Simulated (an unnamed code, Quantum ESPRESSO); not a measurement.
# Complex bands of AlN, zinc blende type, lattice constant set to 4.224 Å, part 2 of 3

Wanted: the complex band structure of AlN, zinc blende type, lattice constant set to 4.224 Å, as for a tunnel barrier.

Quantum ESPRESSO 7.5; plane-wave DFT, PBE, SG15 norm-conserving pseudopotentials; cross-check by the unnamed code with PAW datasets.

So far. Step 2 (Self-consistent run): The run needed 10 iterations to bring the estimated error under 1e-09 Ry.

The structure was built from a prototype and need not be the compound's stable phase.

## 3. Complex band structure

Level of this step: complex band structure by pwcond; plane-wave DFT, PBE, SG15 norm-conserving pseudopotentials (Quantum ESPRESSO).

ikind = 0 solves one period of the crystal for all kz, real and complex, at each energy and k across. ewind and epsproj trim the two-dimensional plane-wave basis; nz1 sets the subslabs.

Input file cbs.in:

```
&inputcond
  outdir = './out'
  prefixl = 'scf'
  band_file = 'cbs'
  ikind = 0
  ewind = 4.0
  epsproj = 1e-05
  nz1 = 7
  energy0 = 4.48
  denergy = -0.16
/
4
  0.00000000 0.00000000 1.00000000
  0.50000000 0.00000000 1.00000000
  0.50000000 0.50000000 1.00000000
  0.25000000 0.00000000 1.00000000
41
```

The run is started by

```sh
$ OMP_NUM_THREADS=1 mpirun -n 2 pwcond.x -in cbs.in > cbs.out
```

Log:

```text
[banner, memory and clock lines left out]
Program PWCOND v.7.5 starts

          URL

     ./out/scf.save/

     IMPORTANT: XC functional enforced from input :
     Exchange-correlation= PBE
                           (   1   4   3   4   0   0   0)
     Any further DFT definition will be discarded
     Please, verify this is what you really want

     Reading collected, re-writing distributed wavefunctions

===== INPUT FILE containing the left lead =====

     GEOMETRY:

     lattice parameter (alat)  =       5.6443  a.u.
     the volume                =     254.2953 (a.u.)^3
     the cross section         =      31.8578 (a.u.)^2
     l of the unit cell        =       1.4142 (alat)
     number of atoms/cell      =            4
     number of atomic types    =            2

     crystal axes: (cart. coord. in units of alat)
               a(1) = (  1.0000  0.0000  0.0000 )
               a(2) = (  0.0000  1.0000  0.0000 )
               a(3) = (  0.0000  0.0000  1.4142 )

   Cartesian axes

     site n.     atom                  positions (alat units)
          1        Al     tau(  1)=(  0.0000  0.0000  1.4142  )
          2        N      tau(  2)=(  0.5000  0.0000  0.3536  )
          3        Al     tau(  3)=(  0.5000  0.5000  0.7071  )
          4        N      tau(  4)=(  0.0000  0.5000  1.0607  )

     nr1s                      =           27
     nr2s                      =           27
     nr3s                      =           40
     nr1sx                     =           27
     nr2sx                     =           27
     nr3sx                     =           40
     nr1                       =           27
     nr2                       =           27
     nr3                       =           40
     nr1x                      =           27
     nr2x                      =           27
     nr3x                      =           40

 _______________________________
  Radii of nonlocal spheres:

     type       ibeta     ang. mom.          radius (alat units)
       Al         1         0                    0.2197
       Al         2         0                    0.2126
       Al         3         1                    0.3986
       Al         4         1                    0.4128
       N          1         0                    0.2852
       N          2         0                    0.2764
       N          3         1                    0.2569
       N          4         1                    0.2675
----- General information -----

----- Complex band structure calculation -----

     nrx                       =           27
     nry                       =           27
     nz1                       =            7

     energy0               =         4.5E+00
     denergy               =        -1.6E-01
     nenergy               =         41
     ecut2d                =         6.0E+01
     ewind                 =         4.0E+00
     epsproj               =         1.0E-05

     number of k_|| points=    4
                       cryst. coord.
        k(    1) = (   0.0000000   0.0000000), wk =   0.2500000
        k(    2) = (   0.5000000   0.0000000), wk =   0.2500000
        k(    3) = (   0.5000000   0.5000000), wk =   0.2500000
        k(    4) = (   0.2500000   0.0000000), wk =   0.2500000
----- Information about left lead -----

     nocros                   =            8
     noins                    =           24
     norb                     =           40
     norbf                    =           40
     nrz                      =           40

      iorb      type   ibeta   ang. mom.   m       position (alat)
        1        1       1        0        1   taunew(   1)=(  0.0000  0.0000  0.0000)
        2        1       2        0        1   taunew(   2)=(  0.0000  0.0000  0.0000)
        3        1       3        1        1   taunew(   3)=(  0.0000  0.0000  0.0000)
        4        1       3        1        2   taunew(   4)=(  0.0000  0.0000  0.0000)
        5        1       3        1        3   taunew(   5)=(  0.0000  0.0000  0.0000)
        6        1       4        1        1   taunew(   6)=(  0.0000  0.0000  0.0000)
        7        1       4        1        2   taunew(   7)=(  0.0000  0.0000  0.0000)
        8        1       4        1        3   taunew(   8)=(  0.0000  0.0000  0.0000)
        9        2       1        0        1   taunew(   9)=(  0.5000  0.0000  0.3536)
       10        2       2        0        1   taunew(  10)=(  0.5000  0.0000  0.3536)
       11        2       3        1        1   taunew(  11)=(  0.5000  0.0000  0.3536)
       12        2       3        1        2   taunew(  12)=(  0.5000  0.0000  0.3536)
       13        2       3        1        3   taunew(  13)=(  0.5000  0.0000  0.3536)
       14        2       4        1        1   taunew(  14)=(  0.5000  0.0000  0.3536)
       15        2       4        1        2   taunew(  15)=(  0.5000  0.0000  0.3536)
       16        2       4        1        3   taunew(  16)=(  0.5000  0.0000  0.3536)
       17        1       1        0        1   taunew(  17)=(  0.5000  0.5000  0.7071)
       18        1       2        0        1   taunew(  18)=(  0.5000  0.5000  0.7071)
       19        1       3        1        1   taunew(  19)=(  0.5000  0.5000  0.7071)
       20        1       3        1        2   taunew(  20)=(  0.5000  0.5000  0.7071)
       21        1       3        1        3   taunew(  21)=(  0.5000  0.5000  0.7071)
       22        1       4        1        1   taunew(  22)=(  0.5000  0.5000  0.7071)
       23        1       4        1        2   taunew(  23)=(  0.5000  0.5000  0.7071)
       24        1       4        1        3   taunew(  24)=(  0.5000  0.5000  0.7071)
       25        2       1        0        1   taunew(  25)=(  0.0000  0.5000  1.0607)
       26        2       2        0        1   taunew(  26)=(  0.0000  0.5000  1.0607)
       27        2       3        1        1   taunew(  27)=(  0.0000  0.5000  1.0607)
       28        2       3        1        2   taunew(  28)=(  0.0000  0.5000  1.0607)
       29        2       3        1        3   taunew(  29)=(  0.0000  0.5000  1.0607)
       30        2       4        1        1   taunew(  30)=(  0.0000  0.5000  1.0607)
       31        2       4        1        2   taunew(  31)=(  0.0000  0.5000  1.0607)
       32        2       4        1        3   taunew(  32)=(  0.0000  0.5000  1.0607)
       33        1       1        0        1   taunew(  33)=(  0.0000  0.0000  1.4142)
       34        1       2        0        1   taunew(  34)=(  0.0000  0.0000  1.4142)
       35        1       3        1        1   taunew(  35)=(  0.0000  0.0000  1.4142)
       36        1       3        1        2   taunew(  36)=(  0.0000  0.0000  1.4142)
       37        1       3        1        3   taunew(  37)=(  0.0000  0.0000  1.4142)
       38        1       4        1        1   taunew(  38)=(  0.0000  0.0000  1.4142)
       39        1       4        1        2   taunew(  39)=(  0.0000  0.0000  1.4142)
       40        1       4        1        3   taunew(  40)=(  0.0000  0.0000  1.4142)
    k slab    z(k)  z(k+1)     crossing(iorb=1,norb)
    1   0.0000 0.0354 0.0354   1111111100000000000000000000000000000000
    2   0.0354 0.0707 0.0354   1111111110000000000000000000000000000000
    3   0.0707 0.1061 0.0354   1111111111111111000000000000000000000000
    4   0.1061 0.1414 0.0354   1111111111111111000000000000000000000000
    5   0.1414 0.1768 0.0354   1111111111111111000000000000000000000000
    6   0.1768 0.2121 0.0354   1111111111111111000000000000000000000000
    7   0.2121 0.2475 0.0354   1111111111111111000000000000000000000000
    8   0.2475 0.2828 0.0354   0011111111111111000000000000000000000000
    9   0.2828 0.3182 0.0354   0011111111111111001111110000000000000000
   10   0.3182 0.3536 0.0354   0011111111111111001111110000000000000000
   11   0.3536 0.3889 0.0354   0011111111111111001111110000000000000000
   12   0.3889 0.4243 0.0354   0011111111111111001111110000000000000000
   13   0.4243 0.4596 0.0354   0000000011111111001111110000000000000000
   14   0.4596 0.4950 0.0354   0000000011111111111111110000000000000000
   15   0.4950 0.5303 0.0354   0000000011111111111111110000000000000000
   16   0.5303 0.5657 0.0354   0000000011111111111111110000000000000000
   17   0.5657 0.6010 0.0354   0000000011111111111111110000000000000000
   18   0.6010 0.6364 0.0354   0000000011111111111111110000000000000000
   19   0.6364 0.6718 0.0354   0000000010000000111111110000000000000000
   20   0.6718 0.7071 0.0354   0000000000000000111111110000000000000000
   21   0.7071 0.7425 0.0354   0000000000000000111111110000000000000000
   22   0.7425 0.7778 0.0354   0000000000000000111111111000000000000000
   23   0.7778 0.8132 0.0354   0000000000000000111111111111111100000000
   24   0.8132 0.8485 0.0354   0000000000000000111111111111111100000000
   25   0.8485 0.8839 0.0354   0000000000000000111111111111111100000000
   26   0.8839 0.9192 0.0354   0000000000000000111111111111111100000000
   27   0.9192 0.9546 0.0354   0000000000000000111111111111111100000000
   28   0.9546 0.9899 0.0354   0000000000000000001111111111111100000000
   29   0.9899 1.0253 0.0354   0000000000000000001111111111111100111111
   30   1.0253 1.0607 0.0354   0000000000000000001111111111111100111111
   31   1.0607 1.0960 0.0354   0000000000000000001111111111111100111111
   32   1.0960 1.1314 0.0354   0000000000000000001111111111111100111111
   33   1.1314 1.1667 0.0354   0000000000000000000000001111111100111111
   34   1.1667 1.2021 0.0354   0000000000000000000000001111111111111111
   35   1.2021 1.2374 0.0354   0000000000000000000000001111111111111111
   36   1.2374 1.2728 0.0354   0000000000000000000000001111111111111111
   37   1.2728 1.3081 0.0354   0000000000000000000000001111111111111111
   38   1.3081 1.3435 0.0354   0000000000000000000000001111111111111111
   39   1.3435 1.3789 0.0354   0000000000000000000000001000000011111111
   40   1.3789 1.4142 0.0354   0000000000000000000000000000000011111111
 ngper, shell number =          145          23
 ngper, n2d =          145         145
---  E-Ef =    4.4800000  k =    0.0000000   0.0000000
---  ie =          1  ik =          1
 Nchannels of the left tip =            1
 Right moving states:
   k1(2pi/a)   k2(2pi/a)   E-Ef (eV)
   0.2643693  -0.0000000   4.4800000
 Left moving states:
   k1(2pi/a)   k2(2pi/a)   E-Ef (eV)
  -0.2643693  -0.0000000   4.4800000

---  E-Ef =    4.3200000  k =    0.0000000   0.0000000
---  ie =          2  ik =          1
 Nchannels of the left tip =            1
 Right moving states:
   k1(2pi/a)   k2(2pi/a)   E-Ef (eV)
   0.2431063  -0.0000000   4.3200000
 Left moving states:
   k1(2pi/a)   k2(2pi/a)   E-Ef (eV)
  -0.2431063  -0.0000000   4.3200000
[... further energies and points left out ...]
---  E-Ef =   -1.7600000  k =    0.2500000   0.0000000
---  ie =         40  ik =          4
 Nchannels of the left tip =            1
 Right moving states:
   k1(2pi/a)   k2(2pi/a)   E-Ef (eV)
   0.3505474  -0.0000000  -1.7600000
 Left moving states:
   k1(2pi/a)   k2(2pi/a)   E-Ef (eV)
  -0.3505507  -0.0000000  -1.7600000

---  E-Ef =   -1.9200000  k =    0.2500000   0.0000000
---  ie =         41  ik =          4
 Nchannels of the left tip =            1
 Right moving states:
   k1(2pi/a)   k2(2pi/a)   E-Ef (eV)
   0.3274971  -0.0000000  -1.9200000
 Left moving states:
   k1(2pi/a)   k2(2pi/a)   E-Ef (eV)
  -0.3275006  -0.0000000  -1.9200000

Note: The following floating-point exceptions are signalling: IEEE_UNDERFLOW_FLAG
Note: The following floating-point exceptions are signalling: IEEE_UNDERFLOW_FLAG
```

Read from the output:

* peak of the smallest κ at the zone centre: 0.332 Å⁻¹
* energy of the peak at the zone centre: 2.4 eV
* peak of the smallest κ at (1/2, 1/2): 0.369 Å⁻¹

K across = (0, 0) in the cell's reciprocal vectors; values within 0.0025 1/Å of each other count once, columns are sorted by size at each energy, a dash where no further value was kept. Im kz of the slowest decaying states against energy, zero at the highest filled level of the SCF mesh:

```tsv
energy (eV)	decay 1 (Å⁻¹)	decay 2 (Å⁻¹)	decay 3 (Å⁻¹)
-1.440	0.762	1.65	2.32
-0.960	0.724	1.61	2.30
-0.480	0.684	1.58	2.27
0.000	0.04	0.067	0.642
0.480	0.204	0.406	0.597
0.960	0.268	0.542	0.549
1.440	0.304	0.494	0.63
1.920	0.324	0.432	0.694
2.560	0.328	0.332	0.756
3.040	0.214	0.324	0.79
3.520	0.305	0.816	1.25
4.000	0.272	0.836	1.2
```

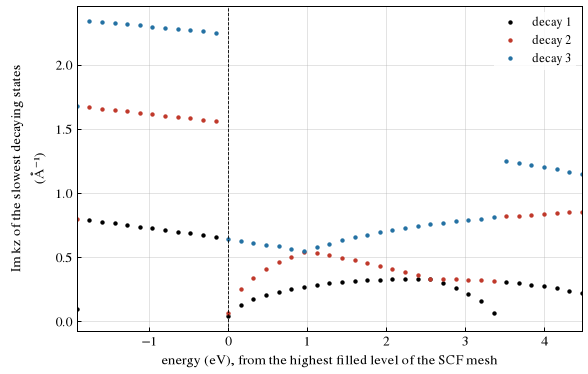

Im kz of the slowest decaying states, plotted against energy.

K across = (0, 0) in the cell's reciprocal vectors. Re kz of states that move upwards against energy, zero at the highest filled level of the SCF mesh:

```tsv
energy (eV)	channel 1 (Å⁻¹)	channel 2 (Å⁻¹)	channel 3 (Å⁻¹)
-1.92	-0.530	-	-
-1.44	-0.435	0.533	0.533
-0.96	-0.695	-0.695	-0.335
-0.48	-0.450	-0.450	-0.222
0.00	-	-	-
0.48	-	-	-
0.96	-	-	-
1.60	-	-	-
2.08	-	-	-
2.56	-	-	-
3.04	-	-	-
3.52	0.134	-	-
4.00	0.291	-	-
4.48	0.393	-	-
```

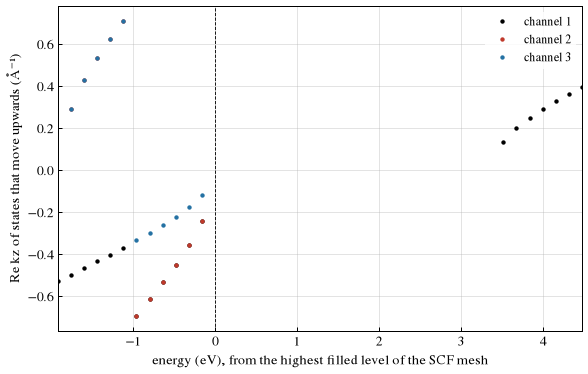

Re kz of states that move upwards against energy.

K across = (1/2, 0) in the cell's reciprocal vectors; values within 0.0025 1/Å of each other count once, columns are sorted by size at each energy, a dash where no further value was kept. Im kz of the slowest decaying states against energy, zero at the highest filled level of the SCF mesh:

```tsv
energy (eV)	decay 1 (Å⁻¹)	decay 2 (Å⁻¹)	decay 3 (Å⁻¹)
-1.92	1.24	1.24	1.57
-1.44	1.10	1.11	1.53
-0.96	0.897	0.918	1.48
-0.48	0.055	0.063	0.295
0.00	0.251	0.845	0.872
0.48	0.34	0.977	0.992
0.96	0.402	1.04	1.05
1.60	0.462	1.08	1.09
2.08	0.495	1.09	1.10
2.56	0.521	1.09	1.10
3.04	0.539	1.06	-
3.52	0.551	1.01	-
4.00	0.557	0.947	-
4.48	0.557	0.887	-
```

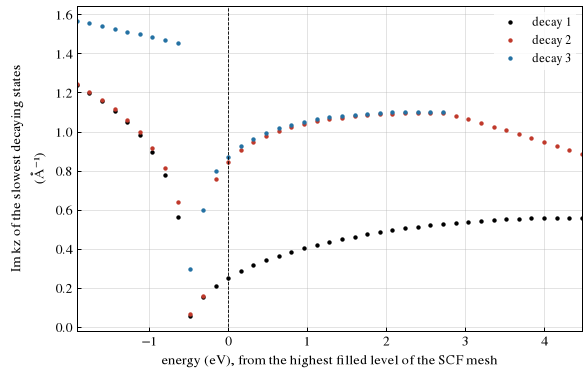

Im kz of the slowest decaying states, plotted against energy.

K across = (1/2, 1/2) in the cell's reciprocal vectors; values within 0.0025 1/Å of each other count once, columns are sorted by size at each energy, a dash where no further value was kept. Im kz of the slowest decaying states against energy, zero at the highest filled level of the SCF mesh:

```tsv
energy (eV)	decay 1 (Å⁻¹)	decay 2 (Å⁻¹)	decay 3 (Å⁻¹)
-1.92	2.45	2.58	-
-1.60	0.206	0.211	0.222
-1.12	0.298	0.338	0.345
-0.80	0.33	0.393	0.398
-0.48	0.351	0.435	0.44
0.00	0.366	0.483	0.487
0.32	0.369	0.508	0.512
0.64	0.366	0.528	0.532
1.12	0.354	0.552	0.555
1.44	0.34	0.564	0.567
1.92	0.309	0.577	-
2.24	0.281	0.583	-
2.56	0.246	0.586	0.589
3.04	0.165	0.588	-
3.36	0.048	0.053	0.587
3.68	0.585	2.08	-
4.16	0.577	2.05	-
4.48	0.57	2.02	-
```

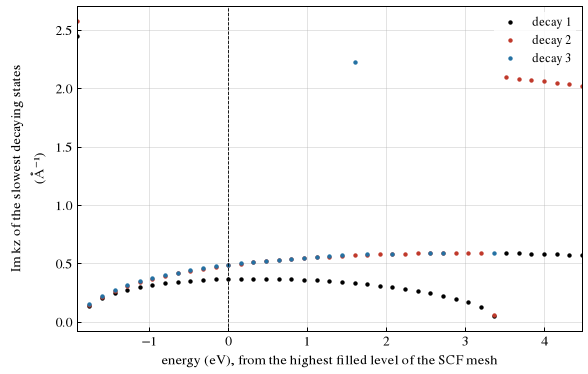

Im kz of the slowest decaying states, plotted against energy.

K across = (1/4, 0) in the cell's reciprocal vectors; values within 0.0025 1/Å of each other count once, columns are sorted by size at each energy, a dash where no further value was kept. Im kz of the slowest decaying states against energy, zero at the highest filled level of the SCF mesh:

```tsv
energy (eV)	decay 1 (Å⁻¹)	decay 2 (Å⁻¹)	decay 3 (Å⁻¹)
-1.92	0.143	0.551	1.23
-1.60	0.171	0.316	1.19
-1.12	0.156	1.14	1.83
-0.80	0.07	1.10	1.80
-0.48	1.06	1.77	1.88
0.00	0.136	0.207	1.00
0.32	0.299	0.429	0.967
0.64	0.361	0.572	0.929
1.12	0.428	0.716	0.871
1.44	0.462	0.79	0.833
1.92	0.502	0.773	0.884
2.24	0.522	0.733	0.941
2.56	0.538	0.692	0.998
3.04	0.556	0.627	1.11
3.36	0.563	0.582	1.19
3.68	0.533	0.568	1.18
4.16	0.452	0.569	1.17
4.48	0.389	0.567	1.16
```

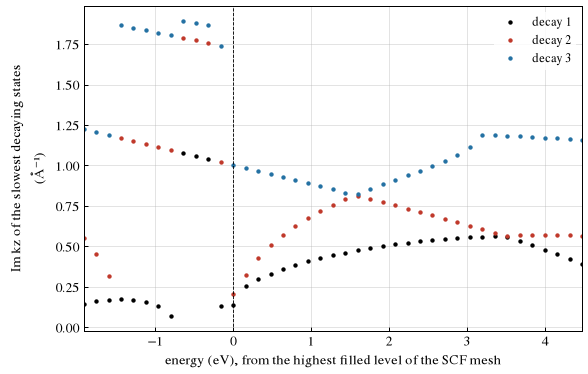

Im kz of the slowest decaying states, plotted against energy.

(Continued in part 3 of 3.)

[Logs are printed without paths, hosts, clocks, repeated set-up lines and the standing remarks that a program may print on its own settings, such as how far it seeks lower states.]

[Hosts, paths, dates, database ids (printed as entryN), source tags and the programs' standing remarks are cut or masked in the printed files.]

[Maps of the electrostatic potential energy from the unnamed code leave out the sawtooth potential of an applied field or a dipole correction, so their vacuum need not be flat; planar profiles and work functions include it.]
